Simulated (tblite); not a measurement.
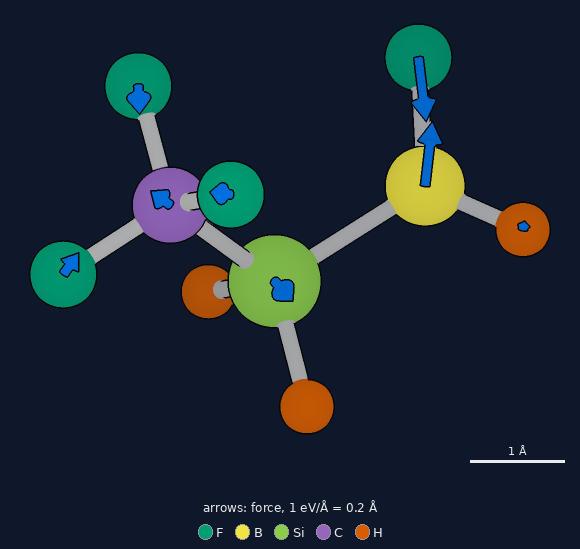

Starting geometry of CH₃BF₄Si with the computed forces as blue arrows. Style: ball-and-stick. Shown at a tilt.

The calculation used tblite 0.8.0, GFN2-xTB geometry optimisation, gas phase. 

**Is this structure relaxed? If not, where do the atoms go?**

It isn't relaxed: the largest force vector, on an F atom, is 3.72 eV/Å. The final displacements follow the starting forces only in part (cosine between the two patterns 0.37). The largest move after the best rigid fit is that of an F atom, 1.64 Å. Largest moves by element: F 1.64 Å, H 1.54 Å, Si 0.16 Å, B 0.15 Å, C 0.11 Å. Among the contacts that change: B–F 1.460 → 1.311 Å, C–Si 1.863 → 1.957 Å, B–Si 1.925 → 1.982 Å, C–F 1.399 → 1.352 Å. Among the angles between lasting bonds that change: B–Si–H 110.1° → 118.6°, B–Si–H 109.1° → 116.9°, C–Si–H 108.8° → 101.4°. Among other motions, groups turn about B–Si by about 100°. The energy falls by 17.9 kcal/mol in 127 geometry steps.

Timing: the GFN2-xTB geometry optimisation behind this (10 atoms in its input) took 1 s on one thread of Arm Neoverse N1, with a peak memory of 0.18 GiB. The host was shared, so the time is rough.
